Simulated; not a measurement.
# ZrF₅: geometry relaxation

ZrF₅, multiplicity 2, computed with UKS PBE/def2-SVP.

The input holds or restrains some coordinates. It belongs to a series of runs on one base structure; here: pulled along the bonds that form and break, towards end B. Figures and captions count atoms from 1; the log counts them from 0 in places.

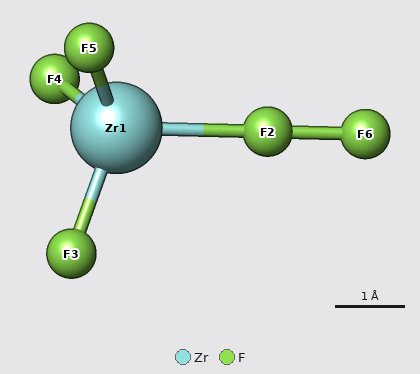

**Figure 1.** The starting structure (ball-and-stick view, seen at a tilt; atoms are numbered from 1 in the order of the input). Sticks mark near contacts. Bond lengths as drawn: F–F 1.44 Å and F–Zr 1.98 to 2.23 Å.

Results in brief

| quantity | value |
| --- | --- |
| outcome | converged under the restraints of the input |
| total energy | −14843.1714 eV |
| mean-field energy | −14843.1714 eV |
| ⟨S²⟩ | 0.751 |
| largest force (length of the vector) at the end, held atoms and coordinates included | 6.288 eV/Å |
| hardware | 4 threads of Arm Neoverse V1, 24 GiB of memory available, shared host |
| wall time | 16 s (CPU time 59 s) |
| peak memory | 0.23 GiB |

Input
```yaml
crystal:
  periodic: [false, false, false]
  atoms:
    - { symbol: Zr, position_ang: [0.0, 0.0, 0.0] }
    - { symbol: F, position_ang: [0.0, 0.0, 2.23] }
    - { symbol: F, position_ang: [1.8671, 0.0, -0.6593] }
    - { symbol: F, position_ang: [-0.9326, 1.6157, -0.6593] }
    - { symbol: F, position_ang: [-0.9326, -1.6157, -0.6593] }
    - { symbol: F, position_ang: [0.0, 0.0, 3.67] }
magnetization:
  spin_polarized: true
  initial_magnetization: 1
basis:
  gaussian: { orbitals: def2-SVP }
hamiltonian:
  xc: pbe
relax:
  f_tol: 0.15
  max_steps: 25
  restrain:
    - { distance: [1, 5], at: 1.14, k: 30.0 }
    - { distance: [0, 1], at: 3.18, k: 30.0 }
```

Run as:
```bash
dft run input.yaml --threads 4 --pin off --max-ram 5120MiB --backend cpu --events-out ev --progress --plain --runs-dir out
```

Log
```
The last accepted step is kept in [file] (removed where the run ends without a failure and the disk answers)
Engine: dft, aarch64-unknown-linux-gnu
Functional definition: PBE
  parameter kappa = 0.804
  parameter beta = 0.06672455060314922
  exchange = pbe_x(kappa = kappa, mu = beta*pi^2/3)
  correlation = pbe_c(beta = beta)
1018 factors; their error is unknown
mean field evaluation 1: about -14836.6195 eV, gradient 4.9e1 eV
mean field evaluation 2: about -14450.9844 eV, gradient 2.6e2 eV
mean field evaluation 4: about -14842.0057 eV, gradient 2.7e1 eV
mean field evaluation 8: about -14844.8768 eV, gradient 6.7e-1 eV
mean field evaluation 16: about -14844.8204 eV, gradient 4.5e-4 eV
mean field evaluation 32: about -14841.2058 eV, gradient 6.7e-1 eV
mean field -14844.82035732 eV, -545.5370859508 hartree, gradient 4.5e-5 eV, S^2 0.751876; 4 other end points of the search recorded, 0 dependent functions left out
the calculation of the forces begins
reference -14844.82043705 eV, -545.5370888810 hartree; 29, 28 occupied and 72, 73 virtual orbitals, 1018 factors
relax step   1: F+E_penalty+E_count = -14844.82035732 eV  Δ(F+E_penalty+E_count) = +0.000e0 eV  max|allowed force component| = 1.230e1 eV/Å  E_restraint = 14.88750000 eV  max|allowed force component, restraints' pulls added| = 2.855e1 eV/Å  Δτ_max = 0.0000 Å  (151 SCF iters, accepted)
  distance F 1 - F 5 = 1.4400 Å
  distance Zr 0 - F 1 = 2.2300 Å
these checks for a lower state are left out or cut short: starts, cluster_reference, orbital_swaps, neighbouring_geometries, increment
1018 factors; their error is unknown
mean field -14844.02734585 eV, -545.5079433167 hartree, gradient 2.6e-5 eV, S^2 0.752315; 0 other end points of the search recorded, 0 dependent functions left out
the calculation of the forces begins
reference -14844.02742431 eV, -545.5079462002 hartree; 29, 28 occupied and 72, 73 virtual orbitals, 1018 factors
relax step   2: F+E_penalty+E_count = -14844.02734585 eV  Δ(F+E_penalty+E_count) = +7.930e-1 eV  max|allowed force component| = 1.002e1 eV/Å  E_restraint = 6.93105099 eV  max|allowed force component, restraints' pulls added| = 1.797e1 eV/Å  Δτ_max = 0.1950 Å  (39 SCF iters, accepted)
  distance F 1 - F 5 = 1.3903 Å
  distance Zr 0 - F 1 = 2.5480 Å
these checks for a lower state are left out or cut short: starts, cluster_reference, orbital_swaps, neighbouring_geometries, increment
1018 factors; their error is unknown
mean field evaluation 64: about -14843.0971 eV, gradient 6.7e-4 eV
mean field -14843.09711096 eV, -545.4737578154 hartree, gradient 2.3e-5 eV, S^2 0.751473; 0 other end points of the search recorded, 0 dependent functions left out
the calculation of the forces begins
reference -14843.09718802 eV, -545.4737606472 hartree; 29, 28 occupied and 72, 73 virtual orbitals, 1018 factors
relax step   3: F+E_penalty+E_count = -14843.09711096 eV  Δ(F+E_penalty+E_count) = +9.302e-1 eV  max|allowed force component| = 8.948e0 eV/Å  E_restraint = 1.70643944 eV  max|allowed force component, restraints' pulls added| = 8.193e0 eV/Å  Δτ_max = 0.1951 Å  (39 SCF iters, accepted)
  distance F 1 - F 5 = 1.3123 Å
  distance Zr 0 - F 1 = 2.8900 Å
these checks for a lower state are left out or cut short: starts, cluster_reference, orbital_swaps, neighbouring_geometries, increment
1018 factors; their error is unknown
mean field -14843.19992040 eV, -545.4775359923 hartree, gradient 7.6e-6 eV, S^2 0.751476; 0 other end points of the search recorded, 0 dependent functions left out
the calculation of the forces begins
reference -14843.19999659 eV, -545.4775387923 hartree; 29, 28 occupied and 72, 73 virtual orbitals, 1018 factors
relax step   4: F+E_penalty+E_count = -14843.19992040 eV  Δ(F+E_penalty+E_count) = -1.028e-1 eV  max|allowed force component| = 5.774e0 eV/Å  E_restraint = 0.63407184 eV  max|allowed force component, restraints' pulls added| = 7.966e-1 eV/Å  Δτ_max = 0.1973 Å  (42 SCF iters, accepted)
  distance F 1 - F 5 = 1.3455 Å
  distance Zr 0 - F 1 = 3.1747 Å
these checks for a lower state are left out or cut short: starts, cluster_reference, orbital_swaps, neighbouring_geometries, increment
1018 factors; their error is unknown
mean field -14843.15216336 eV, -545.4757809537 hartree, gradient 1.1e-5 eV, S^2 0.751399; 0 other end points of the search recorded, 0 dependent functions left out
the calculation of the forces begins
reference -14843.15223926 eV, -545.4757837428 hartree; 29, 28 occupied and 72, 73 virtual orbitals, 1018 factors
relax step   5: F+E_penalty+E_count = -14843.15216336 eV  Δ(F+E_penalty+E_count) = +4.776e-2 eV  max|allowed force component| = 6.355e0 eV/Å  E_restraint = 0.56234718 eV  max|allowed force component, restraints' pulls added| = 2.227e-1 eV/Å  Δτ_max = 0.0271 Å  (35 SCF iters, accepted)
  distance F 1 - F 5 = 1.3333 Å
  distance Zr 0 - F 1 = 3.1689 Å
these checks for a lower state are left out or cut short: starts, cluster_reference, orbital_swaps, neighbouring_geometries, increment
1018 factors; their error is unknown
mean field -14843.17132795 eV, -545.4764852392 hartree, gradient 7.1e-6 eV, S^2 0.751411; 0 other end points of the search recorded, 0 dependent functions left out
the calculation of the forces begins
reference -14843.17140403 eV, -545.4764880353 hartree; 29, 28 occupied and 72, 73 virtual orbitals, 1018 factors
relax step   6: F+E_penalty+E_count = -14843.17132795 eV  Δ(F+E_penalty+E_count) = -1.916e-2 eV  max|allowed force component| = 6.288e0 eV/Å  E_restraint = 0.58063771 eV  max|allowed force component, restraints' pulls added| = 1.223e-2 eV/Å  Δτ_max = 0.0119 Å  (37 SCF iters, accepted)
  distance F 1 - F 5 = 1.3363 Å
  distance Zr 0 - F 1 = 3.1664 Å
1018 factors; their error is unknown
mean field evaluation 96: about -14760.3894 eV, gradient 1.6e2 eV
mean field evaluation 128: about -14841.0752 eV, gradient 7.1e0 eV
```

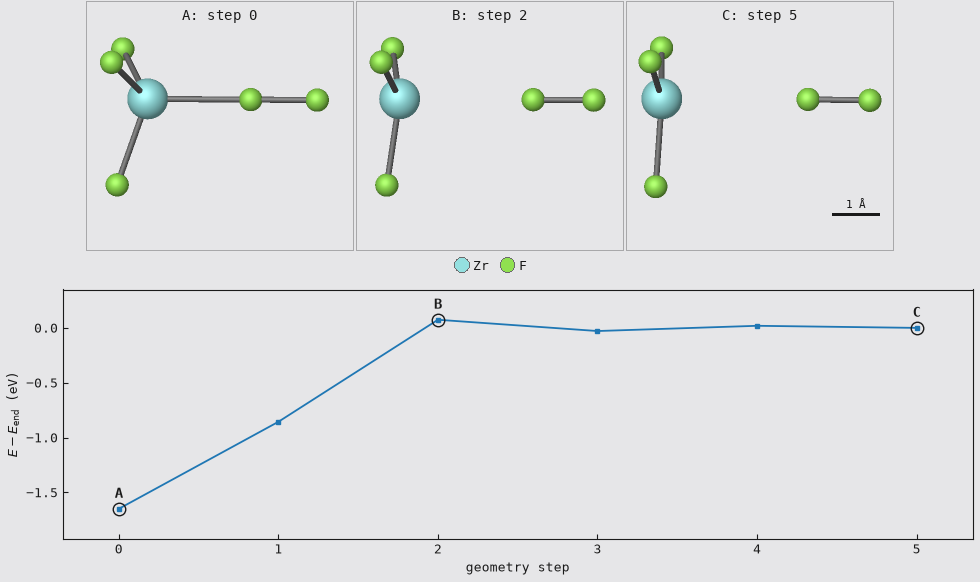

**Figure 2.** Frames of the restrained relaxation (ball-and-stick view, seen on its broad side) above the curves, on which the letters mark them (the first geometry is step 0 here and step 1 in the log).

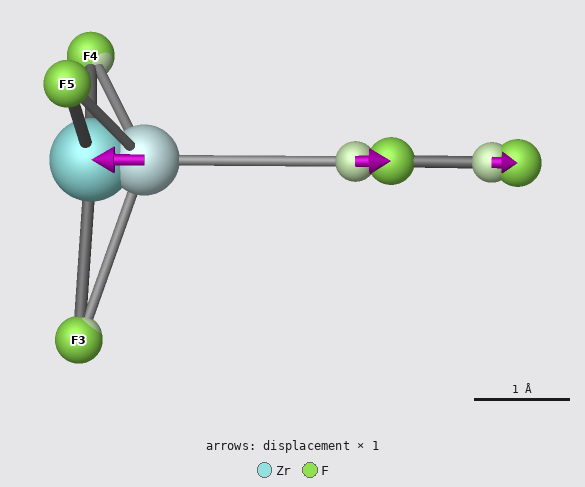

**Figure 3.** Start (faint) and end (solid) with the displacements as pink arrows, at true length (ball-and-stick view, seen on its broad side). The two geometries are laid on each other by the best rigid fit. The energy rises by 1.649 eV in 5 geometry steps. Largest force component: 12 eV/Å at the start, 6.3 eV/Å at the end. Zr1 moves most after the best rigid fit: 0.56 Å. Largest moves by element: Zr 0.56 Å, F 0.38 Å. Among the contacts that change: Zr1–F2 2.230 → 3.166 Å, F2–F6 1.440 → 1.336 Å, Zr1–F3 1.980 → 1.908 Å. Bonds break: Zr1–F2 (2.23 → 3.17 Å). Among the angles that change: F3–Zr1–F4 109.5° → 119.6°. (Atoms are counted from 1 in the order of the input.)

```
mean field -14843.17132795 eV, -545.4764852392 hartree, gradient 1.1e-5 eV, S^2 0.751411; 2 other end points of the search recorded, 0 dependent functions left out
the calculation of the forces begins
reference -14843.17140403 eV, -545.4764880353 hartree; 29, 28 occupied and 72, 73 virtual orbitals, 1018 factors
Total energy: -14843.17140403 eV, -545.4764880353 hartree
Atom 0 at     0.001227    -0.000000    -0.560195 Å, force    -0.003902    -0.000000     0.404251 eV/Å
Atom 1 at    -0.007055     0.000002     2.606233 Å, force    -0.045091     0.000000    -6.287534 eV/Å
Atom 2 at     1.904472    -0.000000    -0.689730 Å, force    -0.002619     0.000000    -0.004374 eV/Å
Atom 3 at    -0.950512     1.648293    -0.688335 Å, force     0.001737    -0.002492    -0.006358 eV/Å
Atom 4 at    -0.950512    -1.648294    -0.688335 Å, force     0.001737     0.002492    -0.006358 eV/Å
Atom 5 at     0.004280    -0.000001     3.942463 Å, force     0.048138    -0.000000     5.900373 eV/Å
Dipole moment:     0.000756     0.000000    -0.241148 e Å
```

Trajectory as extended XYZ (Å, eV, eV/Å), 6 frames, from step=1 to step=6
```
6
Properties=species:S:1:pos:R:3:forces:R:3 step=1 energy=-14844.82036
Zr    0.0000    0.0000    0.0000    0.0259   0.0000  -0.0455
F     0.0000    0.0000    2.2300   -0.0008   0.0000 -12.2983
F     1.8671    0.0000   -0.6593   -1.8739   0.0000   0.7444
F    -0.9326    1.6157   -0.6593    0.9243  -1.6024   0.7368
F    -0.9326   -1.6157   -0.6593    0.9243   1.6024   0.7368
F     0.0000    0.0000    3.6700    0.0002   0.0000  10.1257
6
Properties=species:S:1:pos:R:3:forces:R:3 step=2 energy=-14844.02735
Zr    0.0003    0.0000   -0.1950    0.0193   0.0000   0.9862
F     0.0000    0.0000    2.3530   -0.0001   0.0000 -10.0238
F     1.8605    0.0000   -0.6597   -0.4602   0.0000   0.1345
F    -0.9295    1.6102   -0.6598    0.2204  -0.3822   0.1297
F    -0.9295   -1.6102   -0.6598    0.2204   0.3822   0.1297
F     0.0000    0.0000    3.7433    0.0001   0.0000   8.6437
6
Properties=species:S:1:pos:R:3:forces:R:3 step=3 energy=-14843.09711
Zr    0.0006    0.0000   -0.3902    0.0033   0.0000   0.5059
F    -0.0001    0.0000    2.4999   -0.0003   0.0000  -8.9485
F     1.8728    0.0000   -0.6665    0.4400   0.0000  -0.0270
F    -0.9357    1.6210   -0.6666   -0.2218   0.3845  -0.0277
F    -0.9357   -1.6210   -0.6666   -0.2218  -0.3845  -0.0277
F     0.0000    0.0000    3.8121    0.0005   0.0000   8.5250
6
Properties=species:S:1:pos:R:3:forces:R:3 step=4 energy=-14843.19992
Zr    0.0008    0.0000   -0.5875   -0.0018   0.0000   0.3870
F    -0.0006    0.0000    2.5872   -0.0022   0.0000  -5.7737
F     1.9274    0.0000   -0.6704   -0.5833   0.0000   0.0060
F    -0.9629    1.6683   -0.6700    0.2923  -0.5050   0.0057
F    -0.9629   -1.6683   -0.6700    0.2923   0.5050   0.0057
F     0.0001    0.0000    3.9327    0.0026   0.0000   5.3694
6
Properties=species:S:1:pos:R:3:forces:R:3 step=5 energy=-14843.15216
Zr    0.0003    0.0000   -0.5688    0.0016   0.0000   0.4104
F     0.0032    0.0000    2.6001    0.0231   0.0000  -6.3554
F     1.9024    0.0000   -0.6809    0.0688   0.0000  -0.0130
F    -0.9508    1.6472   -0.6809   -0.0346   0.0604  -0.0122
F    -0.9508   -1.6472   -0.6809   -0.0346  -0.0604  -0.0122
F    -0.0024    0.0000    3.9334   -0.0242   0.0000   5.9825
6
Properties=species:S:1:pos:R:3:forces:R:3 step=6 energy=-14843.17133
Zr    0.0012    0.0000   -0.5602   -0.0039   0.0000   0.4043
F    -0.0071    0.0000    2.6062   -0.0451   0.0000  -6.2875
F     1.9045    0.0000   -0.6897   -0.0026   0.0000  -0.0044
F    -0.9505    1.6483   -0.6883    0.0017  -0.0025  -0.0064
F    -0.9505   -1.6483   -0.6883    0.0017   0.0025  -0.0064
F     0.0043    0.0000    3.9425    0.0481   0.0000   5.9004
```
